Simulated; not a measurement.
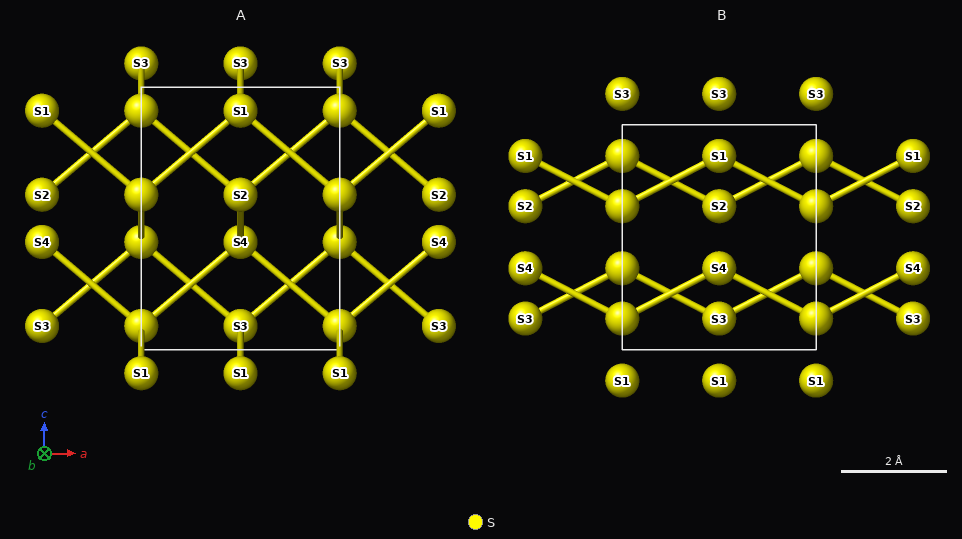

Two geometries of crystalline S (built on the black phosphorus_64 type) (coarse preliminary run), drawn at one scale. One is the start of a relaxation, the other its converged end. A ball-and-stick model of the conventional cell (2 times the calculation's cell), seen along the b axis. Lengths and directions refer to the drawn axes.

Theory: DFT PBEsol, scalar-relativistic, plane waves, PAW. Settings: plane-wave cutoff 420 eV; k-point mesh 6 × 6 × 4; occupations gaussian; smearing width 0.1 eV; no spin polarisation; cell and atoms relaxed; force threshold 0.04 eV/Å; at most 70 steps.

> Which one is relaxed?

Structure B is the relaxed one. Case: black phosphorus type (Cmce, No. 64). Over 8 accepted moves (9 points after the start) the energy falls by 2.895 eV per cell of the calculation. Largest force component: 1.9 eV/Å at the start, 0.016 eV/Å at the end. The pressure goes from −7.16 to 0.01 GPa. At 1 point the geometry stayed and the basis and grid were re-selected for the new cell (energy shift of 0.6 meV per cell of the calculation at most each time). The largest moves relative to the cell, 0.33 Å, are those of S1, S2, S3 and S4. S3 goes along [0 1 2]. The volume changes by −17.3 %, with a 3.808 → 3.721 Å (−2.3 %), b 12.079 → 11.948 Å (−1.1 %), c 5.039 → 4.312 Å (−14.4 %). Among the contacts that change: S1–S3 2.535 → 3.099 Å, S1–S2 2.495 → 2.096 Å. Bond angles that change, for instance: S2–S1–S2 99.5° → 125.2°. The space group stays Cmce (No. 64). The run took roughly 40 core-seconds on a shared host.
